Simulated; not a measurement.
# Pd/LiF/Fe, plane by plane

A film of LiF between Pd and Fe, with empty space beyond the electrodes. The atoms were relaxed with PBE.

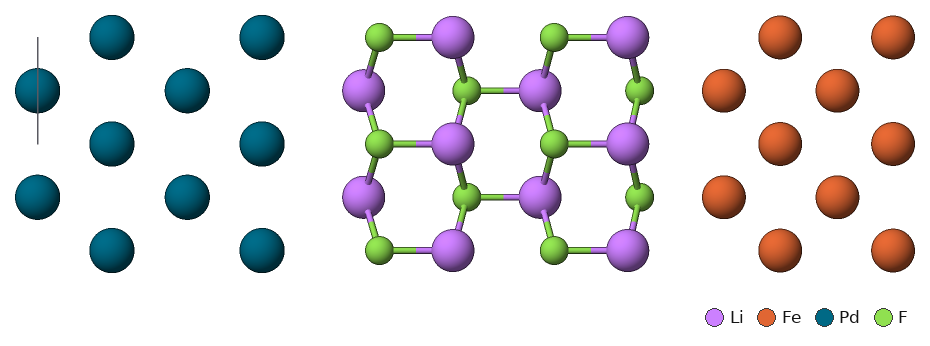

LiF has the rock-salt structure here. Left to right the picture shows four planes of Pd, four planes that hold Li and F, and four planes of Fe. From its first to its last plane the LiF film measures 6.85 Å. Next to it the electrodes' nearest planes stand 2.86 Å away on the left and 2.36 Å on the right. The film's planes are no longer flat: the atoms of one plane differ in height by up to 0.41 Å. To share one net in the plane, the materials are stretched (+) or compressed (−) along the interface: LiF by −3.2 % and Fe by −1.6 %.

| plane | atoms | distance to the next (Å) |
| --- | --- | --- |
| 1 | 1 Pd | 1.94 |
| 2 | 1 Pd | 1.97 |
| 3 | 1 Pd | 1.96 |
| 4 | 1 Pd | 2.86 |
| 5 | 1 F and 1 Li | 2.31 |
| 6 | 1 F and 1 Li | 2.28 |
| 7 | 1 F and 1 Li | 2.26 |
| 8 | 1 F and 1 Li | 2.36 |
| 9 | 1 Fe | 1.47 |
| 10 | 1 Fe | 1.50 |
| 11 | 1 Fe | 1.45 |
| 12 | 1 Fe |  |

The run (relaxation of atoms, PBE, spin-polarised, LiFePdF, 16 atoms, k-mesh 8×8×1, cutoff 420 eV) took 4.8 min on 4 threads of Arm Neoverse V2, shared host.
